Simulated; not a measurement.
Pu³⁹⁺ (Z = 94, 55 electrons) in the configuration [Kr] 4d10 4f9 (open shells shared over both j by 2j + 1). Computed with the in-house radial solver: Dirac Kohn-Sham, LDA (Slater exchange, Perdew-Wang correlation), spin-unpolarised, spherical densities, finite nucleus.

```
Z 94
configuration [Kr] 4d10 4f9
relativity Dirac
functional lda,pw
spin unpolarised
j_filling average
nucleus finite rms 5.8948 fm
c 137.035999084
```

Wanted: the number of electrons inside radius r (solid) and the radial density 4πr²ρ (dashed).

The count levels off at 55 electrons. Half of them lie within 0.182 bohr, 90 % within 0.408 bohr and 99 % within 0.585 bohr. The radial density has minima at 0.0176, 0.0726 and 0.210 bohr, where the count stands at 2.1, 10.9 and 30.4; these part the shells that the density resolves.

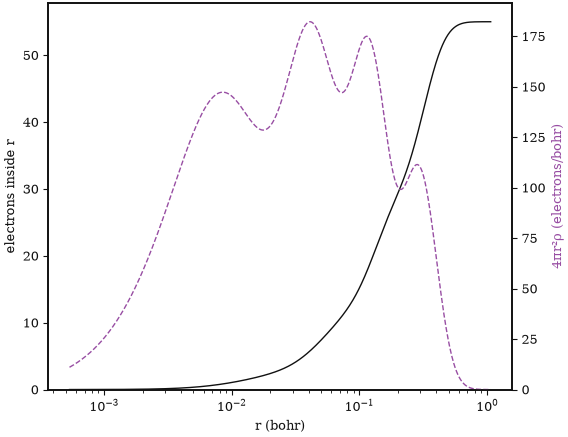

Cost: the run behind this took 0.1 s (wall time) on one thread (processor not recorded).
